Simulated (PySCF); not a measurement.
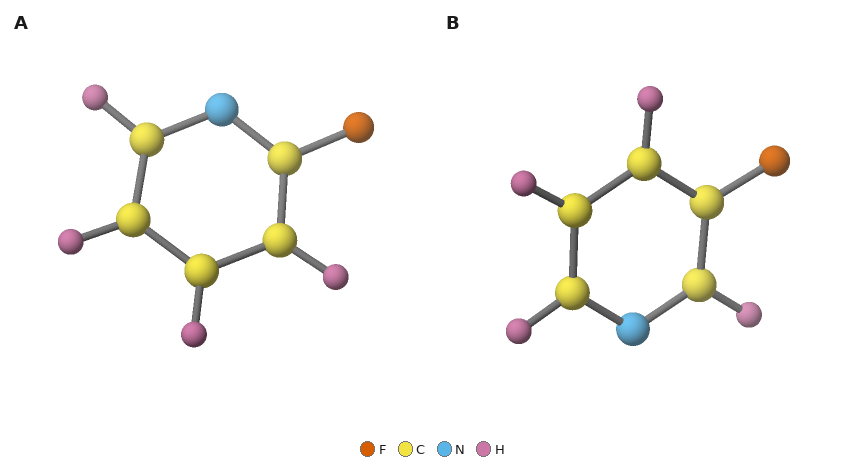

2 stationary structures of one formula. Geometries: PBE0-D3(BJ)/def2-SVP. Electronic energies: PBE0-D3(BJ)/def2-SVP (PySCF 2.14.0), without zero-point energy. No frequency run is at hand to confirm each as a minimum.

Question: Are they conformers, stereoisomers or constitutional isomers?

Answer: They are constitutional isomers of C5H4FN: A `Fc1ccccn1`, B `Fc1cccnc1`.

Question: Which is lowest in energy, and by how much?

Answer: A is lowest; B lies 30.2 kJ/mol above it.

Of two timed runs behind this (PBE0-D3(BJ)/def2-SVP geometry optimisation; inputs of 11 atoms), the shorter took 21 s of wall time and the longer 29 s, on one thread (processor not recorded).
